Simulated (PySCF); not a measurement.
**CH₅GeO₅P: geometry relaxation (part 1 of 2)**

System: CH₅GeO₅P, multiplicity 3, SMILES C[O][Ge][O]P(=O)(O)O.
Method: PBE0-D3(BJ)/def2-SVP geometry optimisation, gas phase (PySCF 2.14.0).

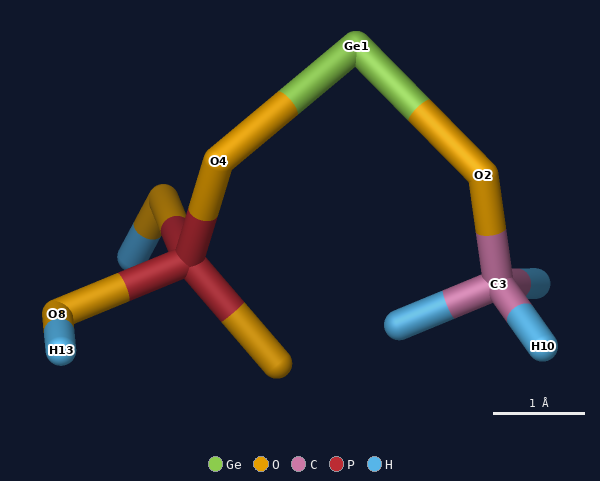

Figure 1. The structure as given in the input (stick view, seen at a tilt; atoms are numbered from 1 in the order of the input). Sticks mark near contacts. Bond lengths as drawn: C–H 1.07 to 1.20 Å, C–O 1.32 Å, Ge–O 2.07 to 2.09 Å, H–O 0.95 to 0.98 Å and O–P 1.50 to 1.61 Å.

### Input file
```
{"job": {"xc": "PBE0", "basis": "def2-SVP", "d3": "d3bj", "grid": 2, "kind": "geom", "shake": 0.01}, "charge": 0, "multiplicity": 3}
Ge    -0.494318     1.060989     2.141294
O     -2.066011     0.252384     1.071862
C     -2.046460    -0.796494     0.264473
O      0.446244     1.580768     0.347533
P      1.120935     0.431579    -0.332794
O      0.240793    -0.579022    -1.020074
O      2.075825    -0.268247     0.738534
O      2.185915     0.997422    -1.393731
H     -1.033246    -0.717653    -0.368171
H     -2.831750    -0.787969    -0.465409
H     -1.916180    -1.769243     0.781459
H      2.624406    -0.924361     0.326130
H      1.704055     1.502476    -2.083701
```

The first line tells a small driver script what to run in PySCF; the rest is the geometry in Å.

Hardware: 1 CPU thread, shared host.

Launched with:
```bash
OMP_NUM_THREADS=1 python <driver script> task.json out
```

### The program's output
```
step   0  E = -2834.10156181  max force = 0.034629
step   1  E = -2834.11170768  max force = 0.012378
step   2  E = -2834.08989142  max force = 0.086825
step   3  E = -2834.10877869  max force = 0.035544
step   4  E = -2834.11174868  max force = 0.020734
step   5  E = -2834.11244629  max force = 0.015243
step   6  E = -2834.11394247  max force = 0.013541
step   7  E = -2834.11494444  max force = 0.007993
step   8  E = -2834.11599539  max force = 0.007633
step   9  E = -2834.11592618  max force = 0.016675
step  10  E = -2834.11770485  max force = 0.008977
step  11  E = -2834.11943700  max force = 0.008180
step  12  E = -2834.12145707  max force = 0.006841
step  13  E = -2834.12257288  max force = 0.009265
step  14  E = -2834.12054906  max force = 0.024641
step  15  E = -2834.12242837  max force = 0.013725
step  16  E = -2834.12313528  max force = 0.002819
step  17  E = -2834.12327065  max force = 0.001869
step  18  E = -2834.12344837  max force = 0.002400
step  19  E = -2834.12353381  max force = 0.002329
step  20  E = -2834.12356072  max force = 0.001028
step  21  E = -2834.12358494  max force = 0.000956
step  22  E = -2834.12362307  max force = 0.001590
step  23  E = -2834.12368035  max force = 0.002155
step  24  E = -2834.12372527  max force = 0.002561
step  25  E = -2834.12376479  max force = 0.000747
step  26  E = -2834.12378204  max force = 0.001368
step  27  E = -2834.12380145  max force = 0.001300
step  28  E = -2834.12380929  max force = 0.001791
step  29  E = -2834.12381945  max force = 0.000612
step  30  E = -2834.12382500  max force = 0.000981
step  31  E = -2834.12383154  max force = 0.001111
step  32  E = -2834.12383441  max force = 0.000598
step  33  E = -2834.12383530  max force = 0.000274
optimisation converged
```

### Trajectory as extended XYZ (Å, eV, eV/Å), 34 frames, from step=0 to step=33
```
13
Properties=species:S:1:pos:R:3:forces:R:3 step=0 energy=-77119.83162
Ge   -0.4943    1.0610    2.1413   -0.2116   0.1365  -0.3354
O    -2.0660    0.2524    1.0719    0.2719   0.3245  -0.2409
C    -2.0465   -0.7965    0.2645   -0.0737   0.1984   1.7807
O     0.4462    1.5808    0.3475   -1.4273   1.0692   1.6845
P     1.1209    0.4316   -0.3328    1.5967  -0.7436  -0.6699
O     0.2408   -0.5790   -1.0201   -0.9086  -0.7658  -0.5015
O     2.0758   -0.2682    0.7385   -0.1183   0.5778   0.3653
O     2.1859    0.9974   -1.3937   -0.4217   0.4981  -0.6188
H    -1.0333   -0.7177   -0.3682    0.8846  -0.0263  -0.5805
H    -2.8317   -0.7880   -0.4654   -0.8599  -0.0451  -0.8470
H    -1.9162   -1.7692    0.7815    0.2243  -0.1084  -0.1649
H     2.6244   -0.9244    0.3261    0.5381  -0.7326  -0.2672
H     1.7041    1.5025   -2.0837    0.5054  -0.3827   0.3955
13
Properties=species:S:1:pos:R:3:forces:R:3 step=1 energy=-77120.10770
Ge   -0.6224    1.1658    2.1757   -0.1059  -0.1040  -0.4164
O    -2.0992    0.3445    1.0270    0.2365   0.2299  -0.1017
C    -2.0378   -0.7356    0.2789   -0.4599   0.1520   0.6365
O     0.3873    1.4706    0.4244   -0.0410  -0.3022   0.4057
P     1.1333    0.3581   -0.3235    0.1528   0.3162   0.0807
O     0.2394   -0.6693   -1.0172   -0.2530  -0.0707   0.0641
O     2.1548   -0.3273    0.6966    0.0605   0.0907  -0.0596
O     2.1377    1.0070   -1.3954   -0.1010  -0.0398   0.0737
H    -0.9590   -0.7012   -0.3561    0.4060  -0.1069  -0.4345
H    -2.8000   -0.7672   -0.5159   -0.0737  -0.0594  -0.1416
H    -1.9070   -1.6985    0.8145    0.1768  -0.0593  -0.0315
H     2.7281   -0.9721    0.2629   -0.0152  -0.0678   0.0381
H     1.6551    1.5079   -2.0645    0.0173   0.0214  -0.1135
13
Properties=species:S:1:pos:R:3:forces:R:3 step=2 energy=-77119.51405
Ge   -0.6303    1.1947    2.2040   -0.7705  -0.4167  -0.2516
O    -2.0349    0.3568    1.0044    0.3731   0.4483   0.2317
C    -1.9091   -0.6968    0.2259   -3.4462  -0.1238   2.3523
O     0.3755    1.4890    0.4905    0.5247  -0.3855  -0.4000
P     1.0587    0.3480   -0.2668    1.0157   1.4895   0.8914
O     0.0752   -0.6584   -0.8690    4.4647  -0.6239  -2.7656
O     2.1068   -0.3477    0.7189   -0.1810   0.0013  -0.3920
O     2.0223    0.9286   -1.4119   -0.2964  -0.2421   0.0890
H    -0.8435   -0.5864   -0.4626   -1.9113  -0.0219   0.4872
H    -2.6850   -0.7713   -0.5583    0.0006  -0.0478  -0.0931
H    -1.6824   -1.6619    0.7278    0.1556  -0.0135  -0.1399
H     2.6275   -1.0356    0.2843    0.0404  -0.0780   0.0557
H     1.5294    1.4238   -2.0798    0.0307   0.0142  -0.0651
13
Properties=species:S:1:pos:R:3:forces:R:3 step=3 energy=-77120.02800
Ge   -0.6172    1.1750    2.1928   -0.4826  -0.2653  -0.3175
O    -2.0595    0.3523    1.0178    0.3217   0.2556   0.0112
C    -1.9685   -0.7142    0.2522   -1.8277   0.1056   1.4405
O     0.3721    1.4789    0.4549    0.2740  -0.2883   0.0095
P     1.0900    0.3540   -0.2952    0.5782   0.8854   0.4866
O     0.1479   -0.6640   -0.9418    1.0312  -0.2635  -0.9038
O     2.1245   -0.3342    0.7098   -0.0560   0.0389  -0.2394
O     2.0762    0.9661   -1.4042   -0.2296  -0.1444   0.0568
H    -0.8862   -0.6542   -0.4055    0.1795  -0.1742  -0.3429
H    -2.7320   -0.7585   -0.5452   -0.0067  -0.0483  -0.0937
H    -1.8025   -1.6830    0.7698    0.1750  -0.0363  -0.0879
H     2.6742   -1.0004    0.2771    0.0095  -0.0676   0.0484
H     1.5911    1.4648   -2.0749    0.0334   0.0024  -0.0679
13
Properties=species:S:1:pos:R:3:forces:R:3 step=4 energy=-77120.10882
Ge   -0.6176    1.1687    2.1853   -0.2947  -0.1816  -0.3747
O    -2.0783    0.3487    1.0231    0.2838   0.2138  -0.0664
C    -2.0035   -0.7249    0.2660   -1.0662   0.1559   1.0008
O     0.3780    1.4742    0.4379    0.0960  -0.2653   0.2427
P     1.1109    0.3564   -0.3100    0.3570   0.5524   0.2514
O     0.1933   -0.6672   -0.9813    0.2122  -0.1544  -0.3036
O     2.1388   -0.3295    0.7033    0.0067   0.0598  -0.1468
O     2.1073    0.9870   -1.3995   -0.1715  -0.0834   0.0481
H    -0.9199   -0.6813   -0.3782    0.4007  -0.1388  -0.4473
H    -2.7647   -0.7603   -0.5323   -0.0277  -0.0522  -0.1076
H    -1.8597   -1.6917    0.7929    0.1770  -0.0452  -0.0605
H     2.7016   -0.9843    0.2703   -0.0056  -0.0649   0.0445
H     1.6241    1.4871   -2.0699    0.0322   0.0039  -0.0808
13
Properties=species:S:1:pos:R:3:forces:R:3 step=5 energy=-77120.12780
Ge   -0.6183    1.1669    2.1781   -0.2210  -0.1485  -0.3442
O    -2.0862    0.3478    1.0252    0.2635   0.1825  -0.1293
C    -2.0236   -0.7292    0.2722   -0.7716   0.1456   0.7838
O     0.3846    1.4712    0.4352    0.0391  -0.2106   0.3107
P     1.1245    0.3588   -0.3133    0.2077   0.3520   0.1433
O     0.2139   -0.6673   -0.9912   -0.0099  -0.1225  -0.1345
O     2.1522   -0.3253    0.7012    0.0322   0.0679  -0.1189
O     2.1213    0.9963   -1.3982   -0.1481  -0.0452   0.0391
H    -0.9428   -0.6980   -0.3811    0.4430  -0.0701  -0.3834
H    -2.7901   -0.7627   -0.5217   -0.0270  -0.0485  -0.0891
H    -1.8830   -1.6951    0.8019    0.1736  -0.0360  -0.0518
H     2.7193   -0.9767    0.2686   -0.0160  -0.0581   0.0429
H     1.6385    1.4961   -2.0694    0.0344  -0.0084  -0.0687
13
Properties=species:S:1:pos:R:3:forces:R:3 step=6 energy=-77120.16851
Ge   -0.6235    1.1517    2.1712   -0.2772  -0.1458  -0.1094
O    -2.0825    0.3684    1.0132    0.2032   0.0805  -0.2274
C    -2.0384   -0.7169    0.2738   -0.6963   0.0385   0.5451
O     0.3840    1.4528    0.4560    0.1279   0.0303   0.2208
P     1.1330    0.3587   -0.2995    0.0930   0.0672   0.0030
O     0.2169   -0.6762   -0.9674    0.0242  -0.1365  -0.1210
O     2.1813   -0.3155    0.6995    0.0087   0.0523  -0.1328
O     2.1075    0.9983   -1.4004   -0.1514   0.0287  -0.0323
H    -0.9375   -0.7266   -0.4090    0.4525   0.0791  -0.2052
H    -2.8038   -0.7541   -0.5281    0.0575  -0.0154   0.0535
H    -1.8972   -1.6826    0.8077    0.1442   0.0235  -0.0573
H     2.7490   -0.9672    0.2670   -0.0399  -0.0281   0.0376
H     1.6214    1.4918   -2.0767    0.0536  -0.0743   0.0253
13
Properties=species:S:1:pos:R:3:forces:R:3 step=7 energy=-77120.19578
Ge   -0.6742    1.1636    2.1555   -0.2024  -0.0902   0.0926
O    -2.1099    0.3908    0.9988    0.0725   0.2590  -0.1166
C    -2.0433   -0.7083    0.2943   -0.2833  -0.2057   0.1515
O     0.3795    1.4297    0.4699    0.1609  -0.0112   0.0910
P     1.1315    0.3521   -0.3039    0.1105   0.0110  -0.1370
O     0.2248   -0.6737   -1.0100   -0.2561   0.0185   0.2988
O     2.1751   -0.3448    0.6805    0.0260   0.0423  -0.0326
O     2.1069    1.0071   -1.3906   -0.0589   0.0889  -0.0686
H    -0.8933   -0.7099   -0.3768    0.2639  -0.0664  -0.4110
H    -2.7822   -0.7821   -0.5315    0.0888   0.0058   0.1129
H    -1.8795   -1.6610    0.8456    0.1057   0.0390  -0.0335
H     2.7438   -0.9913    0.2416   -0.0578  -0.0166   0.0205
H     1.6308    1.5106   -2.0661    0.0302  -0.0744   0.0320
13
Properties=species:S:1:pos:R:3:forces:R:3 step=8 energy=-77120.22438
Ge   -0.6837    1.1510    2.1643   -0.2439  -0.1115   0.1282
O    -2.1136    0.3940    1.0045    0.0848   0.2833  -0.0879
C    -2.0447   -0.6954    0.2866   -0.3860  -0.2031   0.1515
O     0.3798    1.4198    0.4853    0.2365   0.0353  -0.0027
P     1.1370    0.3476   -0.2879   -0.0096   0.0251  -0.0238
O     0.2248   -0.6966   -0.9647   -0.1983   0.0523   0.0798
O     2.1972   -0.3317    0.6880    0.0354   0.0321  -0.0545
O     2.0874    0.9941   -1.3994   -0.0029   0.0599  -0.0219
H    -0.8954   -0.6737   -0.4353    0.3925  -0.1479  -0.2123
H    -2.7970   -0.7716   -0.5240    0.0255  -0.0026   0.0701
H    -1.8423   -1.6526    0.8156    0.1064   0.0488  -0.0336
H     2.7617   -0.9830    0.2513   -0.0361  -0.0300   0.0170
H     1.5990    1.4807   -2.0767   -0.0043  -0.0415  -0.0099
13
Properties=species:S:1:pos:R:3:forces:R:3 step=9 energy=-77120.22249
Ge   -0.6913    1.1731    2.1614   -0.3888  -0.1882   0.0482
O    -2.0912    0.4064    0.9789    0.2407   0.1442  -0.1387
C    -2.0254   -0.7076    0.2900   -0.8575  -0.1435   0.6434
O     0.3982    1.4535    0.4956    0.3884   0.1436  -0.0197
P     1.1304    0.3747   -0.2851   -0.2655   0.1988   0.2052
O     0.1649   -0.6295   -0.9534    0.6514  -0.3299  -0.5624
O     2.1669   -0.3504    0.6795    0.0537   0.0085  -0.0726
O     2.0935    0.9929   -1.4006   -0.0678  -0.1162   0.0560
H    -0.8476   -0.7605   -0.4440    0.2530   0.3243  -0.0508
H    -2.7631   -0.7927   -0.5273   -0.0559  -0.0142  -0.0355
H    -1.8455   -1.6512    0.8476    0.1046  -0.0055   0.0035
H     2.7023   -1.0215    0.2377    0.0012  -0.0556   0.0102
H     1.6181    1.4955   -2.0730   -0.0576   0.0338  -0.0870
13
Properties=species:S:1:pos:R:3:forces:R:3 step=10 energy=-77120.27089
Ge   -0.7208    1.1689    2.1583   -0.2596  -0.1247   0.1053
O    -2.1175    0.4148    0.9783    0.1509   0.2446  -0.0996
C    -2.0428   -0.6998    0.2989   -0.4616  -0.2375   0.2672
O     0.3989    1.4322    0.5030    0.3101   0.0514  -0.0399
P     1.1410    0.3642   -0.2851   -0.2592   0.0948   0.1063
O     0.2002   -0.6559   -0.9698    0.0053  -0.1387  -0.0927
O     2.1852   -0.3555    0.6747    0.0814   0.0224  -0.0323
O     2.0937    0.9988   -1.3985    0.0100  -0.0130   0.0060
H    -0.8527   -0.7209   -0.4486    0.4260   0.1293  -0.1903
H    -2.7803   -0.8019   -0.5181   -0.0407  -0.0111   0.0072
H    -1.8348   -1.6389    0.8553    0.0936   0.0255  -0.0004
H     2.7282   -1.0194    0.2307   -0.0196  -0.0410   0.0076
H     1.6119    1.4959   -2.0716   -0.0365  -0.0019  -0.0444
13
Properties=species:S:1:pos:R:3:forces:R:3 step=11 energy=-77120.31803
Ge   -0.7727    1.1630    2.1607   -0.2230  -0.0847   0.1954
O    -2.1413    0.4403    0.9654    0.0705   0.3403  -0.0285
C    -2.0504   -0.6829    0.3051   -0.4206  -0.3685   0.0773
O     0.4025    1.4112    0.5285    0.3020   0.0348  -0.1041
P     1.1454    0.3571   -0.2693   -0.2009   0.0530   0.0582
O     0.2097   -0.6762   -0.9588    0.0409   0.0300  -0.0555
O     2.2050   -0.3665    0.6673    0.0697   0.0084  -0.0129
O     2.0739    0.9924   -1.3988    0.0652   0.0628  -0.0679
H    -0.8105   -0.6772   -0.4859    0.3058  -0.0923  -0.1383
H    -2.7809   -0.8176   -0.5149   -0.0248   0.0092   0.0737
H    -1.7929   -1.6087    0.8633    0.0610   0.0625  -0.0081
H     2.7406   -1.0328    0.2173   -0.0318  -0.0228   0.0027
H     1.5817    1.4804   -2.0726   -0.0138  -0.0328   0.0082
13
Properties=species:S:1:pos:R:3:forces:R:3 step=12 energy=-77120.37300
Ge   -0.8489    1.1891    2.1469   -0.1029  -0.0271   0.1899
O    -2.1686    0.4773    0.9231    0.0712   0.2114  -0.1214
C    -2.0708   -0.6852    0.3282   -0.2094  -0.3341  -0.0242
O     0.4352    1.4072    0.5599    0.1927   0.0169  -0.0563
P     1.1612    0.3673   -0.2623   -0.3254  -0.0755  -0.0162
O     0.2208   -0.6502   -0.9865   -0.1057   0.0311   0.0503
O     2.2111   -0.4022    0.6447    0.1034  -0.0018   0.0596
O     2.0895    1.0048   -1.3884    0.0982   0.0724  -0.0759
H    -0.7721   -0.7045   -0.5284    0.3518   0.0628  -0.0759
H    -2.8001   -0.8777   -0.4786   -0.0523   0.0155   0.0677
H    -1.7698   -1.5701    0.9266    0.0349   0.0594   0.0109
H     2.7233   -1.0756    0.1785   -0.0348  -0.0157  -0.0086
H     1.5995    1.5024   -2.0562   -0.0217  -0.0152   0.0001
13
Properties=species:S:1:pos:R:3:forces:R:3 step=13 energy=-77120.40336
Ge   -0.9498    1.2013    2.1431   -0.0190   0.0328   0.0625
O    -2.1993    0.5389    0.8552    0.0789  -0.1675  -0.2094
C    -2.1037   -0.6798    0.3504   -0.0794   0.0216   0.1161
O     0.4654    1.3881    0.5944   -0.0344   0.0373   0.1409
P     1.1765    0.3706   -0.2493    0.0384  -0.1052  -0.2977
O     0.2447   -0.6357   -1.0257    0.4764   0.1536  -0.0215
O     2.2262   -0.4444    0.6181    0.0365   0.0130   0.0753
O     2.0970    1.0187   -1.3783    0.0325   0.0564  -0.0627
H    -0.6611   -0.7280   -0.5595   -0.4647  -0.0468   0.0854
H    -2.8242   -0.9410   -0.4416   -0.0489   0.0442   0.0722
H    -1.7601   -1.4995    1.0098   -0.0103  -0.0001   0.0050
H     2.7029   -1.1267    0.1277   -0.0281  -0.0066  -0.0119
H     1.5959    1.5202   -2.0369    0.0220  -0.0326   0.0458
13
Properties=species:S:1:pos:R:3:forces:R:3 step=14 energy=-77120.34829
Ge   -1.0018    1.2367    2.1077    0.1589   0.0907  -0.0313
O    -2.2074    0.5568    0.7867    0.0757  -0.3980  -0.2032
C    -2.1439   -0.7030    0.3846    0.2975   0.2508  -0.1766
O     0.5095    1.3853    0.6152   -0.1855   0.0997   0.2533
P     1.2086    0.3845   -0.2562   -0.2725  -0.4326  -0.3890
O     0.2812   -0.5942   -1.0761   -1.2671  -0.1517   0.7311
O     2.2329   -0.4758    0.6008    0.0803   0.0381   0.0839
O     2.1530    1.0480   -1.3598    0.0130   0.0380   0.0342
H    -0.7053   -0.7811   -0.6228    1.2135   0.5150  -0.3448
H    -2.9056   -1.0154   -0.3443   -0.0717  -0.0128   0.0202
H    -1.7577   -1.4646    1.0860   -0.0241  -0.0187   0.0268
H     2.6853   -1.1630    0.0949   -0.0226  -0.0083  -0.0136
H     1.6613    1.5685   -2.0094    0.0047  -0.0102   0.0091
13
Properties=species:S:1:pos:R:3:forces:R:3 step=15 energy=-77120.39943
Ge   -0.9636    1.2219    2.1245    0.0538   0.0377  -0.0143
O    -2.2015    0.5392    0.8259    0.1115  -0.2265  -0.1848
C    -2.1213   -0.6973    0.3663    0.1466   0.1265  -0.0465
O     0.4883    1.3917    0.6002   -0.0888   0.0488   0.1632
P     1.1923    0.3792   -0.2583   -0.1505  -0.2344  -0.2434
O     0.2597   -0.6102   -1.0514   -0.7058  -0.0390   0.4778
O     2.2250   -0.4579    0.6112    0.0619   0.0330   0.0568
O     2.1312    1.0346   -1.3706    0.0053   0.0209   0.0169
H    -0.6995   -0.7534   -0.5808    0.6553   0.2677  -0.2721
H    -2.8643   -0.9772   -0.3962   -0.0615  -0.0041   0.0335
H    -1.7661   -1.4939    1.0465   -0.0087  -0.0081   0.0157
H     2.6919   -1.1422    0.1147   -0.0214  -0.0136  -0.0100
H     1.6381    1.5482   -2.0246    0.0023  -0.0087   0.0072
13
Properties=species:S:1:pos:R:3:forces:R:3 step=16 energy=-77120.41866
Ge   -0.9560    1.2156    2.1320   -0.0005   0.0133  -0.0266
O    -2.1950    0.5340    0.8333    0.1169  -0.0500  -0.0946
C    -2.1141   -0.6947    0.3591    0.0207   0.0095  -0.0284
O     0.4865    1.3960    0.6019   -0.0423   0.0256   0.1029
P     1.1882    0.3780   -0.2526   -0.1277  -0.1397  -0.1305
O     0.2497   -0.6186   -1.0286   -0.0686   0.0446   0.0671
O     2.2273   -0.4498    0.6181    0.0392   0.0244   0.0147
O     2.1197    1.0243   -1.3760    0.0034   0.0004   0.0270
H    -0.6970   -0.7291   -0.5981    0.1450   0.1119   0.0364
H    -2.8620   -0.9676   -0.4013   -0.0631  -0.0133   0.0345
H    -1.7510   -1.4988    1.0264   -0.0058  -0.0101   0.0072
H     2.6916   -1.1383    0.1248   -0.0138  -0.0176  -0.0045
H     1.6224    1.5315   -2.0315   -0.0033   0.0011  -0.0053
13
Properties=species:S:1:pos:R:3:forces:R:3 step=17 energy=-77120.42235
Ge   -0.9564    1.2228    2.1284   -0.0131   0.0034  -0.0342
O    -2.1870    0.5336    0.8261    0.0886  -0.0394  -0.0806
C    -2.1104   -0.6985    0.3584    0.0114   0.0179   0.0207
O     0.4865    1.3995    0.5997   -0.0348  -0.0234   0.0808
P     1.1834    0.3774   -0.2547    0.0587  -0.0137  -0.0961
O     0.2449   -0.6102   -1.0391    0.0434   0.0570   0.0465
O     2.2179   -0.4570    0.6165    0.0050   0.0158   0.0084
O     2.1232    1.0225   -1.3722   -0.0199   0.0080   0.0060
H    -0.6833   -0.7158   -0.5873   -0.0941  -0.0001   0.0061
H    -2.8649   -0.9761   -0.3944   -0.0349  -0.0018   0.0356
H    -1.7471   -1.4985    1.0309   -0.0060  -0.0089   0.0001
H     2.6734   -1.1513    0.1226   -0.0149  -0.0108   0.0030
H     1.6299    1.5342   -2.0276    0.0107  -0.0042   0.0036
```

Cost: the PBE0-D3(BJ)/def2-SVP geometry optimisation behind this (13 atoms in its input) took 17 min (wall time) on one thread of Arm Neoverse V2, with a peak memory of 0.93 GiB. The machine was shared with other jobs, which can slow a run.
